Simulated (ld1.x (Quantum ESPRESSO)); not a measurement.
# A TM potential for promethium, from input to tests

Do these settings give a usable potential? It is generated, then checked for transferability, scattering, ghosts and hardness.

Method: ld1.x (Quantum ESPRESSO) 7.5, PBE, scalar-relativistic.

15 further runs of the same task are left out: 7 that didn't finish, 8 set aside as unsound or not needed.

## Step 1: Starting point

The settings as typed:

```json
{
  "element": "promethium (Pm, Z = 61)",
  "type": "norm-conserving Troullier–Martins (Kleinman–Bylander form)",
  "frozen core": "[Xe]",
  "valence charge": "7",
  "reference configuration": "4f5 5d0 6s2 6p0",
  "partial waves": "6s (bound): rc 3.70 bohr; 6p (bound, empty): rc 2.15 bohr; 5d (bound, empty): rc 2.65 bohr; 4f (bound): rc 1.65 bohr",
  "local potential": "all-electron potential smoothed inside 1.75 bohr (lloc = -1)",
  "core correction": "a·sin(br)/r model core inside 1.10 bohr"
}
```

An earlier all-electron run gives the scale for the radii.

All-electron outer shells of the reference configuration (PBE, scalar-relativistic, ld1.x):

```csv
shell,level (eV),outermost node (bohr),outermost maximum (bohr)
5s,-41.87,0.70,1.29
5p,-22.67,0.75,1.46
6s,-3.54,1.74,3.72
4f,-2.15,–,0.64
5d,-1.80,0.86,2.20
6p,-1.22,2.10,5.02
```

## Step 2: Generating the potential

Pm.in

```
 &input
   title='Pm', zed=61., rel=1, dft='PBE', iswitch=3,
   config='[Xe] 4f5 5d0 6s2 6p0',
   nld=4, rlderiv=4.00, eminld=-2.0, emaxld=5.0, deld=0.02
 /
 &inputp
   pseudotype=2, tm=.true., lloc=-1, rcloc=1.75,
   nlcc=.true., rcore=1.10,
   file_pseudopw='Pm.UPF', file_wfcaegen='ae.wfc', file_wfcncgen='nc.wfc', file_beta='beta', file_chi='chi'
 /
4
6S  1  0   2.00   0.00  3.70  3.70  0.0
6P  2  1   0.00   0.00  2.15  2.15  0.0
5D  3  2   0.00   0.00  2.65  2.65  0.0
4F  4  3   5.00   0.00  1.65  1.65  0.0
 &test
   configts(1)='4f5 5d0 6s2 6p0'
 /
```

Launch:

```
ld1.x < Pm.in > Pm.out
```

What the program wrote to Pm.out (without the banner and most projector matrices):

```text
     Program LD1 v.7.5
     --------------------------- All-electron run ----------------------------

     Pm
     scalar relativistic calculation

     atomic number is 61.00
     dft =PBE   lsd =0 sic =0 latt =0  beta=0.20 tr2=1.0E-14
     Exchange-correlation= PBE
                           (   1   4   3   4   0   0   0)
     mesh =1259 r(mesh) = 100.89962 a.u. xmin = -7.00 dx = 0.01250
     1 Ry =  13.60569312 eV, c = 137.03599908

     n l     nl                  e(Ry)          e(Ha)          e(eV)
     1 0     1S 1( 2.00)     -3309.2406     -1654.6203    -45024.5119
     2 0     2S 1( 2.00)      -538.0379      -269.0189     -7320.3782
     2 1     2P 1( 6.00)      -480.4554      -240.2277     -6536.9290
     3 0     3S 1( 2.00)      -117.3281       -58.6640     -1596.3299
     3 1     3P 1( 6.00)       -99.2502       -49.6251     -1350.3677
     4 0     4S 1( 2.00)       -23.3280       -11.6640      -317.3940
     4 1     4P 1( 6.00)       -17.3969        -8.6985      -236.6970
     3 2     3D 1(10.00)       -74.4846       -37.2423     -1013.4152
     5 0     5S 1( 2.00)        -3.0775        -1.5388       -41.8717
     5 1     5P 1( 6.00)        -1.6663        -0.8331       -22.6710
     4 2     4D 1(10.00)        -9.0225        -4.5113      -122.7576
     4 3     4F 1( 5.00)        -0.1582        -0.0791        -2.1523
     5 2     5D 1( 0.00)        -0.1325        -0.0662        -1.8027
     6 0     6S 1( 2.00)        -0.2603        -0.1302        -3.5419
     6 1     6P 1( 0.00)        -0.0897        -0.0448        -1.2198

     final scf error:  5.3E-15 reached in  32 iterations

     Etot =  -20041.139296 Ry,  -10020.569648 Ha, -272673.591103 eV

     Ekin =   21377.325812 Ry,   10688.662906 Ha,  290853.334783 eV
     Encl =  -48731.525912 Ry,  -24365.762956 Ha, -663026.186974 eV
     Eh   =    7770.315099 Ry,    3885.157549 Ha,  105720.522701 eV
     Exc  =    -457.254295 Ry,    -228.627147 Ha,   -6221.261614 eV

     normalization and overlap integrals

     s(1S/1S) =  1.000000  <r> =   0.0232  <r2> =    0.0007  r(max) =   0.0148
     s(2S/2S) =  1.000000  <r> =   0.0990  <r2> =    0.0116  r(max) =   0.0843
     s(2P/2P) =  1.000000  <r> =   0.0871  <r2> =    0.0093  r(max) =   0.0673
     s(3S/3S) =  1.000000  <r> =   0.2605  <r2> =    0.0775  r(max) =   0.2379
     s(3P/3P) =  1.000000  <r> =   0.2588  <r2> =    0.0776  r(max) =   0.2350
     s(4S/4S) =  1.000000  <r> =   0.5929  <r2> =    0.3966  r(max) =   0.5497
     s(4P/4P) =  1.000000  <r> =   0.6278  <r2> =    0.4481  r(max) =   0.5779
     s(3D/3D) =  1.000000  <r> =   0.2362  <r2> =    0.0657  r(max) =   0.1924
     s(5S/5S) =  1.000000  <r> =   1.4405  <r2> =    2.3351  r(max) =   1.2861
     s(5P/5P) =  1.000000  <r> =   1.6938  <r2> =    3.2647  r(max) =   1.4574
     s(4D/4D) =  1.000000  <r> =   0.6882  <r2> =    0.5498  r(max) =   0.6000
     s(4F/4F) =  1.000000  <r> =   1.0687  <r2> =    1.6306  r(max) =   0.6387
     s(5D/5D) =  1.000000  <r> =   3.3295  <r2> =   13.9176  r(max) =   2.2015
     s(6S/6S) =  1.000000  <r> =   4.3769  <r2> =   21.7639  r(max) =   3.7215
     s(6P/6P) =  1.000000  <r> =   6.1009  <r2> =   42.8032  r(max) =   5.0235

     ------------------------ End of All-electron run ------------------------

     --------------------- Generating NC pseudopotential ---------------------

      Generating local potential from pseudized AE potential:
      Matching radius rcloc =   1.7500

      Local pseudo, rcloc= 1.758 Estimated cut-off energy=     8.08 Ry

      Computing core charge for nlcc:

       r > 1.11 : true rho core
       r < 1.11 : rho core = a sin(br)/r    a=  12.23  b=   2.13

      Integrated core pseudo-charge :  14.09

      Wfc   6S  rcut= 3.721  Using Troullier-Martins method

      Wfc   6P  rcut= 2.147  Using Troullier-Martins method

      Wfc   5D  rcut= 2.622  Using Troullier-Martins method

      Wfc   4F  rcut= 1.631  Using Troullier-Martins method

     ------------------- End of pseudopotential generation -------------------

     [... the all-electron block is printed once more ...]


     Computing logarithmic derivative in   3.98643

       Warning: n=2, l=1 expected 0 nodes, found 2
       Setting wfc to zero for this iteration
       (This warning will only be printed once per wavefunction)

     Computing logarithmic derivative in   3.98643
     Computing the partial wave expansion
     R is outside the sphere for l=    0 j= 0.00
     R is outside the sphere for l=    1 j= 0.00
     R is outside the sphere for l=    2 j= 0.00
     R is outside the sphere for l=    3 j= 0.00

     ---------------------- Testing the pseudopotential ----------------------

     Pm
     scalar relativistic calculation

     atomic number is 61.00   valence charge is  7.00
     dft =PBE   lsd =0 sic =0 latt =0  beta=0.20 tr2=1.0E-14
     mesh =1259 r(mesh) = 100.89962 xmin = -7.00 dx = 0.01250

     n l     nl             e AE (Ry)        e PS (Ry)    De AE-PS (Ry)
     4 3     4F   1( 5.00)       -0.15819       -0.15819       -0.00000
     3 2     5D   1( 0.00)       -0.13249       -0.13249       -0.00000
     1 0     6S   1( 2.00)       -0.26032       -0.26032        0.00000
     2 1     6P   1( 0.00)       -0.08965       -0.08965        0.00000

     eps = 8.6E-15  iter =  6

     Etot =  -20041.139296 Ry,  -10020.569648 Ha, -272673.591103 eV
     Etotps =   -45.877055 Ry,     -22.938527 Ha,    -624.189131 eV

     Ekin =      99.775255 Ry,      49.887627 Ha,    1357.511497 eV
     Encl =     -90.631054 Ry,     -45.315527 Ha,   -1233.098315 eV
     Ehrt =      26.836259 Ry,      13.418130 Ha,     365.125910 eV
     Ecxc =     -29.283751 Ry,     -14.641876 Ha,    -398.425731 eV
     (Ecc =     -18.442981 Ry,      -9.221491 Ha,    -250.929543 eV)
     Epseu=     -52.573763 Ry,     -26.286882 Ha,    -715.302492 eV

     ---------------------- End of pseudopotential test ----------------------
```

Wall time 2.3 s (1 thread of Neoverse-V1, shared host). This counts the later configuration tests of the new file too.

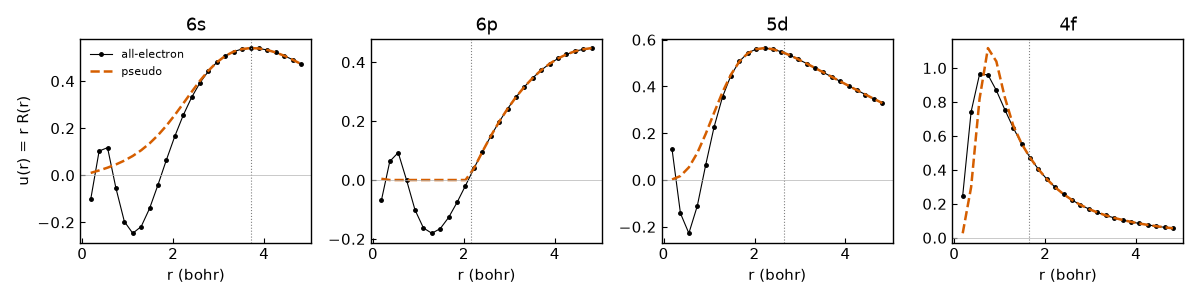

Bound waves of the atom and their pseudo partners (6s, 6p, 5d, 4f), with the matching radii dotted. The curves join 26 sampled radii, too few to resolve the innermost nodes.

(Continued in part 2 of 2.)
